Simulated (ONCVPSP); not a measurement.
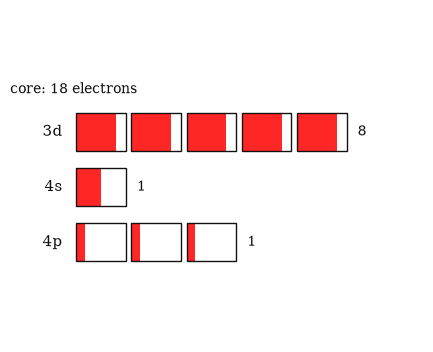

**Figure 1.** The valence shells of the reference configuration: a box for each of the 2l + 1 orbitals, shaded by the share of the shell that is filled, with the electron count at the right.

Pseudopotential generation for Ni

System: nickel (Ni, Z = 28), core [Ar], reference valence 3d8 4s1 4p1, valence charge 10.
Method: ONCV potential, PBE, scalar-relativistic, made with ONCVPSP 4.0.1.

### Input file
```
# ATOM AND REFERENCE CONFIGURATION
# atsym  z   nc   nv     iexc    psfile
  Ni 28.00    5    3        4      upf
#
#   n    l    f
    1    0    2.00
    2    0    2.00
    2    1    6.00
    3    0    2.00
    3    1    6.00
    3    2    8.00
    4    0    1.00
    4    1    1.00
#
# PSEUDOPOTENTIAL AND OPTIMIZATION
# lmax
    3
#
#   l,   rc,      ep,       ncon, nbas, qcut
    0    1.90    0.00    5   10    2.80
    1    2.25    0.00    3    7    3.80
    2    1.15    0.00    4    8   12.90
    3    1.80    0.05    3    5    7.10
#
# LOCAL POTENTIAL
# lloc, lpopt,  rc(5),   dvloc0
    4    3    1.15    6.00
#
# VANDERBILT-KLEINMAN-BYLANDER PROJECTORs
# l, nproj, debl
    0    2    3.90
    1    2    2.30
    2    2    0.40
    3    2    2.00
#
# MODEL CORE CHARGE
# icmod, fcfact, rcfact
    0    0.00    0.00
#
# LOG DERIVATIVE ANALYSIS
# epsh1, epsh2, depsh
   -2.00    5.00    0.02
#
# OUTPUT GRID
# rlmax, drl
    6.00    0.01
#
# TEST CONFIGURATIONS
# ncnf
    4
# nvcnf
#   n    l    f
    3
    3    2    8.00
    4    0    2.00
    4    1    0.00
#
    3
    3    2    8.00
    4    0    1.00
    4    1    0.00
#
    3
    3    2    8.00
    4    0    0.00
    4    1    0.00
#
    3
    3    2    6.00
    4    0    0.00
    4    1    0.00
#
```

Launched with:
```bash
oncvpsp.x < Ni.dat > Ni.out
```

### Output (extracts)
```
ONCVPSP  (Optimized Norm-Conservinng Vanderbilt PSeudopotential)
scalar-relativistic version 4.0.1

ONCVPSP  (Optimized Norm-Conservinng Vanderbilt PSeudopotential)
scalar-relativistic version 4.0.1 03/01/2019

While it is not required under the terms of the GNU GPL, it is
suggested that you cite D. R. Hamann, Phys. Rev. B 88, 085117 (2013)
in any publication utilizing these pseudopotentials.

test_data: must have ncon+3 <= nbas <= ncon+5, l=   3
 for nproj=2
ERROR: test_data found   1 ERROR; stopping
```

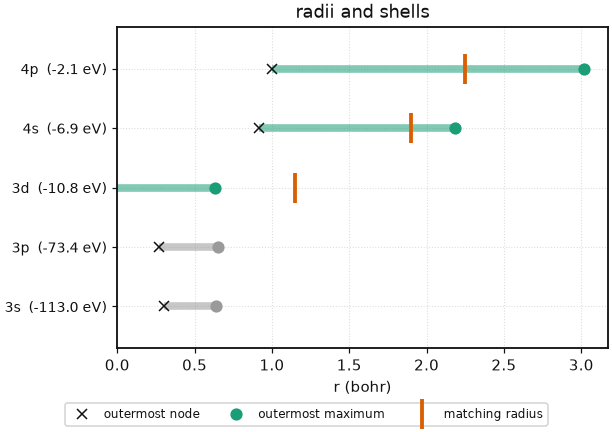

**Figure 2.** Outer shells of the all-electron reference atom: each bar runs from the outermost node (or the nucleus) to the outermost maximum of u(r); the tick is the radius chosen for the pseudo-wave. Shells without a tick have no pseudo-wave of their own. Levels, nodes and maxima are from ld1.x, scalar-relativistic.

- Radii against the shells: 3d: 1.15 bohr, outside the maximum; 4s: 1.90 bohr, between node and maximum; 4p: 2.25 bohr, between node and maximum.

### What the run reported

```tsv
quantity	value
outcome	refused by the program
hardware	1 CPU thread, shared host
```

### Diagnosis

The generator stopped with the message “test_data: must have ncon+3 <= nbas <= ncon+5, l= 3”. In words: the input breaks a rule of the program on the basis size: nbas must lie between ncon + 3 and ncon + 5.

The ONCVPSP run behind this lasted 0.01 s of wall time on one thread (processor not recorded).
